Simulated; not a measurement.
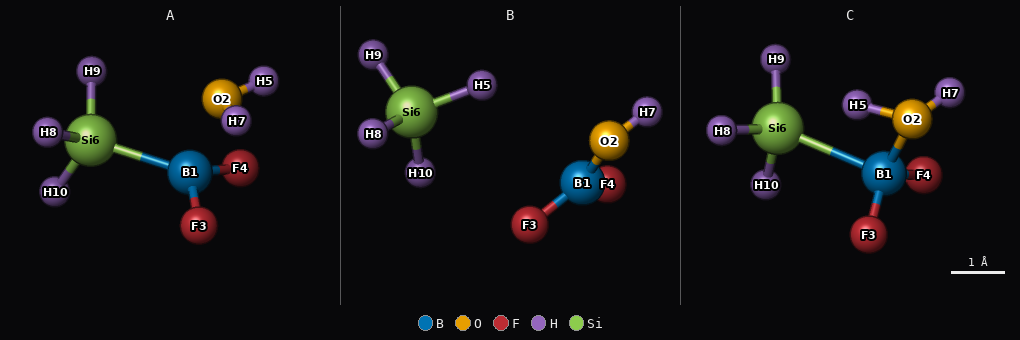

Three geometries of BSiH$_{5}$OF$_{2}$: a saddle point and the two minima that it joins, in shuffled order. The picture is a ball-and-stick view, seen at a tilt. Sticks join atoms that are closer than about 1.2 times the sum of their covalent radii (a little more with hydrogen).

Stationary points at PBE0-D4/def2-TZVP, single-point energies with CCSD(T)/CBS, r2SCAN0-D4, RPA@PBE (def2-TZVPP where no basis is named). The energies are electronic, without zero-point or thermal terms, and both ends are the minima reached downhill from the saddle, with any fragments still in contact. CCSD(T)/CBS stands for a frozen-core estimate: MP2 correlation extrapolated from def2-TZVPP and def2-QZVPP, CCSD(T) minus MP2 from the smaller set.

Which frame is the transition state, what reaction does it lead through, and what barrier is to be expected?

Answer. Frame C is the saddle point. Counted by bonded pieces, B holds BHOF₂ + SiH₄ and A holds H₂O + SiBH₃F₂. From B over the saddle to A, bonds form: B1–Si6 (3.71 → 2.29 → 2.04 Å), O2–H5 (3.16 → 1.20 → 0.97 Å). Bonds break: B1–O2 (1.34 → 1.55 → 1.89 Å), H5–Si6 (1.49 → 1.93 → 3.67 Å). The saddle has one imaginary mode, 1347i cm⁻¹. With CCSD(T)/CBS the barrier is 257.3 kJ/mol from B and 124.8 kJ/mol from A, and A lies 132.5 kJ/mol above B.

| level | barrier from B (kJ/mol) | barrier from A (kJ/mol) | A less B (kJ/mol) |
| --- | --- | --- | --- |
| CCSD(T)/CBS | 257.3 | 124.8 | 132.5 |
| r2SCAN0-D4 | 243.2 | 111.5 | 131.7 |
| RPA@PBE | 257.7 | 122.9 | 134.9 |

Against CCSD(T)/CBS, RPA@PBE comes closest on the barrier from B (+0.4 kJ/mol) and r2SCAN0-D4 misses most (−14.1 kJ/mol).

Limits of the set-up: the start holds two separate molecules, 2.8 Å apart at their closest, whose relative position is a soft coordinate.

Timing: 9 of the runs behind this (inputs of 10 atoms) took 1.6 to 63 s of wall time each (median 2.4 s), on 4 threads of Intel Xeon 6975P-C. Of these: r2SCAN0-D4/def2-TZVPP (3 runs), 1.6 to 1.9 s each; PBE0-D4/def2-TZVP vibrational analysis (3 runs), 55 to 63 s each. Launch command: `dft run in.yaml --threads 4 --pin off --events-out ev --progress --plain --max-ram 9574MiB`. Each time covers all that its run computed. The hosts were shared with other jobs. The program was a development build.
